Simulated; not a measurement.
# Work function of Pb(111) under Si

PBE in the unnamed code; the work function is that of the covered face.

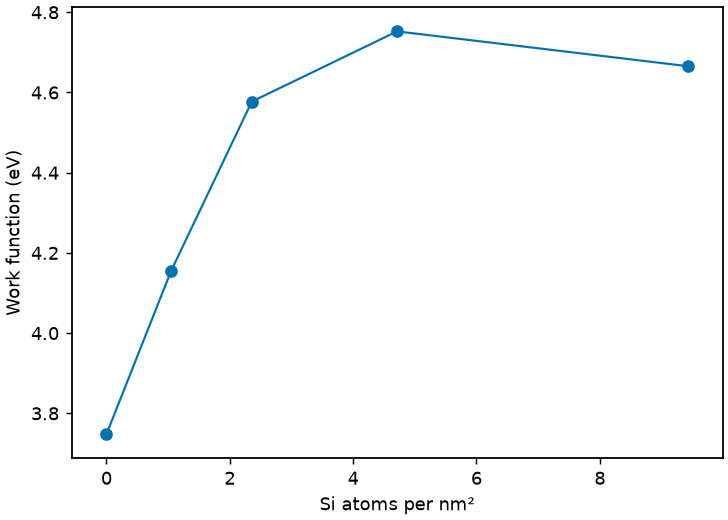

The clean face has 3.75 eV. With Si the work function rises to 4.75 eV at 4.7 per nm², and then falls again to 4.67 eV. Si was placed in fcc hollows in every run. Whether layers this dense form on the real surface, or with other sites, isn't tested.

| Si per nm² | work function (eV) |
| --- | --- |
| 0.00 | 3.75 |
| 1.05 | 4.15 |
| 2.36 | 4.58 |
| 4.71 | 4.75 |
| 9.43 | 4.67 |

Values given without a source come from calculations.

Measured cost of this study's runs, whether or not they are used above (unnamed code, PBE, cutoff 420 eV), all on 4 threads of Arm Neoverse V1, shared host:

| run | formula | atoms | k-mesh | wall time |
| --- | --- | --- | --- | --- |
| relaxation of atoms | Pb | 4 | 10×10×1 | 8.6 s |
| relaxation of atoms | SiPb36 | 37 | 4×4×1 | 10 min |
| relaxation of atoms and DOS | SiPb16 | 17 | 5×5×1 | 2.8 min |
| relaxation of atoms and DOS | SiPb8 | 18 | 5×5×1 | 7.4 min |
| relaxation of atoms | SiPb4 | 5 | 10×10×1 | 21 s |
